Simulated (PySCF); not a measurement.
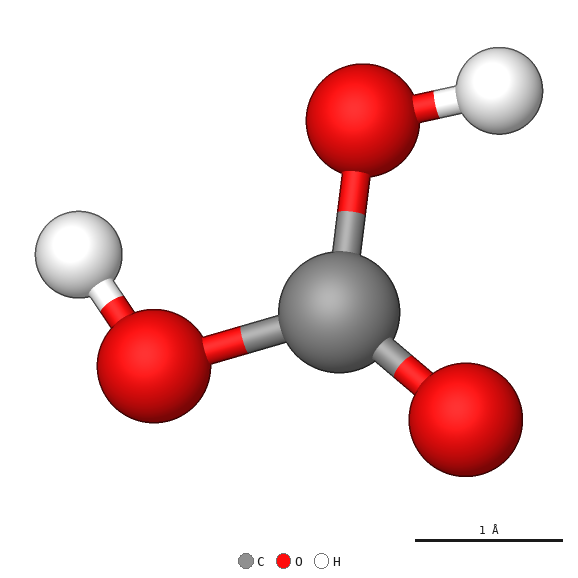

A ball-and-stick model of a molecule.

The geometry was computed by an optimisation with PBE0/def2-TZVP.

Question: What is the molecular formula?

Answer: CH2O3, 6 atoms: 1 carbon, 2 hydrogen and 3 oxygen.

Question: Write the SMILES.

Answer: O=C(O)O

Question: Give the symmetry (Schoenflies symbol).

Answer: Cs.

The parts below concern this one geometry. Atoms keep their numbers from picture to picture.

### Geometry

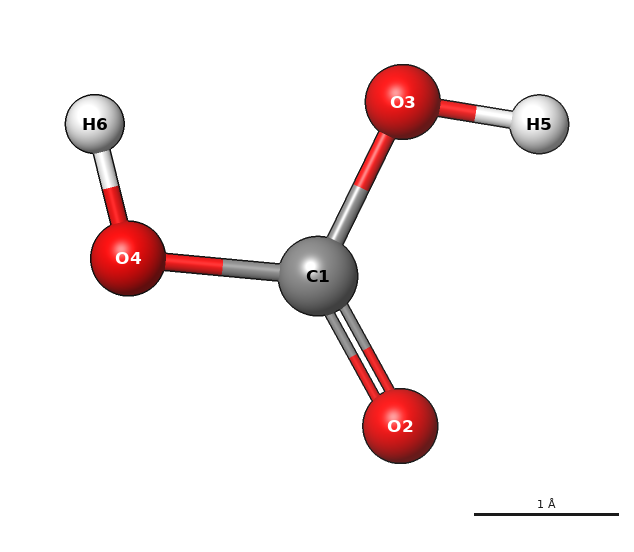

Numbered structure.

Give these bond angles: O2–C1–O3, O2–C1–O4, O3–C1–O4, C1–O3–H5, C1–O4–H6.

```csv
angle,degrees
O2–C1–O3,125.1
O2–C1–O4,124.2
O3–C1–O4,110.7
C1–O3–H5,106.7
C1–O4–H6,109.3
```

### Bond orders

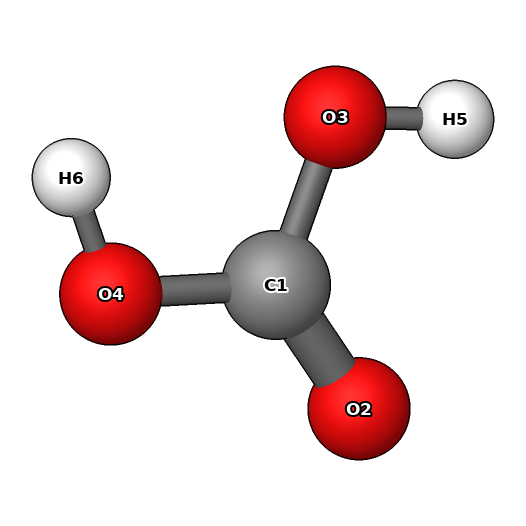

The thickness of each stick grows with its Mayer bond order. Method: PBE0/def2-TZVP (PySCF 2.14.0).

Question: Which bond has the highest Mayer bond order?

Answer: C1–O2, 2.10, at a length of 1.191 Å.

List the Mayer bond orders of C1–O2, C1–O3, C1–O4, O3–H5, O4–H6.

| bond | Mayer order | length (Å) |
| --- | --- | --- |
| C1–O2 | 2.10 | 1.191 |
| C1–O3 | 1.17 | 1.348 |
| C1–O4 | 1.23 | 1.330 |
| O3–H5 | 0.86 | 0.965 |
| O4–H6 | 0.86 | 0.964 |

### Charges

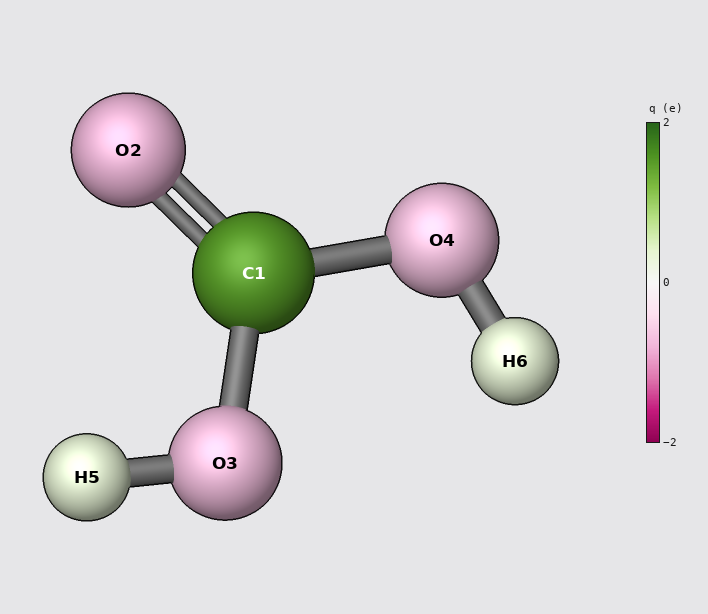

Atoms are coloured by their atomic polar tensor charges. Method: RKS-based PBE0, C def2-TZVP, O def2-TZVP, H def2-TZVP; non-relativistic; density fitting (PySCF 2.14.0).

Question: Which atom carries the highest charge (most positive or least negative)?

Answer: C1 (1.51 e).

Question: And the lowest?

Answer: O2 (−0.76 e).

List the atomic polar tensor charges.

```tsv
atom	value (e)
C1	1.51
O2	−0.76
O3	−0.71
O4	−0.67
H5	0.32
H6	0.32
```

### Vibrations

Harmonic vibrations computed with RKS-based PBE0, C def2-TZVP, O def2-TZVP, H def2-TZVP; non-relativistic; density fitting (PySCF 2.14.0) at a stationary point of the same level.

Question: List the wavenumbers.

Answer: 12 modes: 497, 548, 576, 614, 803, 994, 1167, 1269, 1428, 1918, 3832, 3833 cm⁻¹.

This isn't the lowest structure that the search found: a singlet minimum of C2v symmetry lies 8 kJ/mol lower at the level of the geometry.

Cost: one of the runs behind this, made with PySCF (6 atoms in its input), took 2.9 min on 4 threads of Arm Neoverse V1. The host was shared with other jobs.
